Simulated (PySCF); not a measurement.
# CH9FO3Si4: what the fields show

```xyz
18

O     3.0977    0.3462   -1.8069
C     2.2181   -0.4745   -1.6749
Si    1.6585   -1.0978    0.0496
O     2.7248   -0.5750    1.1615
Si   -0.2641   -0.0796    0.7794
F    -0.8045   -1.0015    2.0115
Si   -0.4976    2.1288    1.4543
O    -1.3560   -0.3593   -0.3927
Si   -2.8064   -0.6707   -1.0494
H     1.7174   -0.8728   -2.5826
H     1.7700   -2.5628   -0.1150
H     3.6594   -0.5125    0.9823
H    -0.8980    3.0066    0.3446
H     0.7693    2.6356    1.9976
H    -1.5058    2.3155    2.5091
H    -3.8282   -0.4479   -0.0284
H    -2.8980    0.2887   -2.1473
H    -2.7655   -2.0606   -1.5043
```

Geometry: GFN2-xTB.

Level of theory: PBE0/pcSseg-1, SCF density, gas phase, non-relativistic (PySCF).

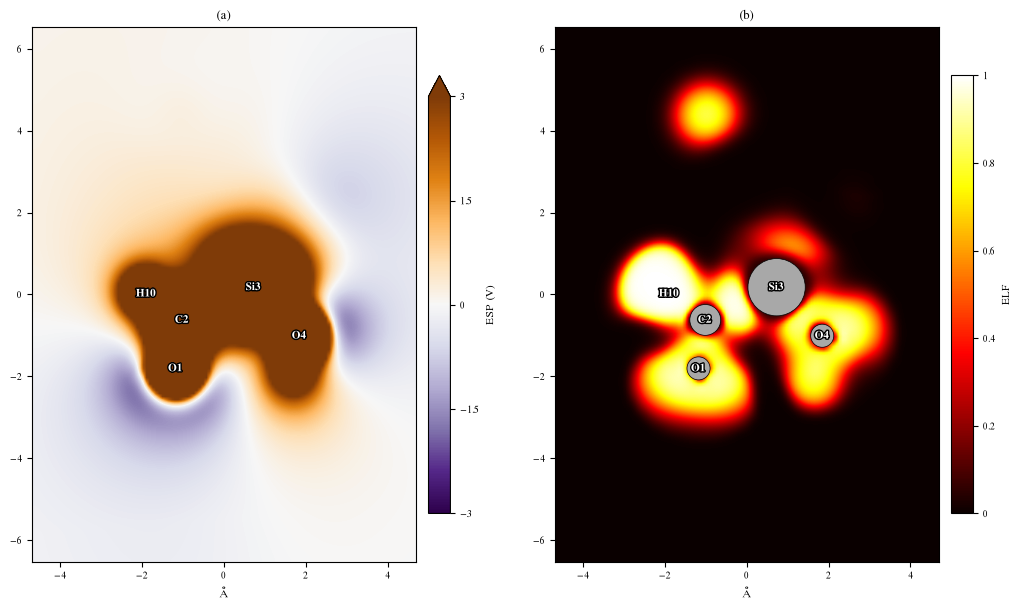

Figure 1. (a) electrostatic potential; (b) ELF on the plane of atoms C2, Si3 and O4. Grey discs cover the atomic cores in the ELF map.

Interpret the plot.

Answer. The section cuts through O, C, Si and H sites. C–O (1.21 Å): the ELF peaks at about 0.85 between the atoms; a multiple bond. Si–O (1.63 Å): the ELF peaks at about 0.85 between the atoms; a polar covalent bond. C–Si (1.92 Å): the ELF peaks at about 1 between the atoms; localised, covalent bonding. C–H (1.11 Å): the ELF climbs to about 1 towards the hydrogen, as it does in any bond to H: an ordinary covalent bond to hydrogen. The ELF also peaks beside O1 and O4, away from the bonds: lone-pair regions. In this plane, outside the dense part of the molecule, the potential is most negative (−1.8 V) near O1.

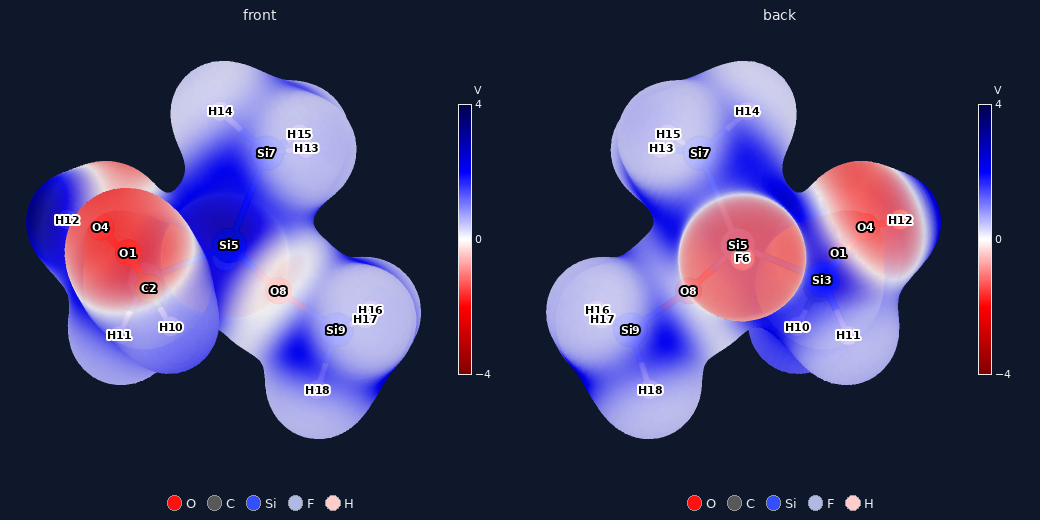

Figure 2. The molecular electrostatic potential painted on the density surface at 0.004 e/bohr³, seen from the front and from behind; red is negative and blue positive.

Where is the surface potential most negative and most positive?

Answer. The most negative region (about −1.5 V) lies over O1, the most positive (about +3.1 V) over Si9 and H12. O1 is a likely acceptor of a hydrogen bond.

What dipole moment does the calculation give?

Answer. Its dipole moment is 1.58 D.

The PBE0/pcSseg-1 NMR shielding run behind this (18 atoms in its input) needed 2 min of wall time on one thread of Arm Neoverse N1, with a peak memory of 1.1 GiB. The host was shared, so the time is rough.
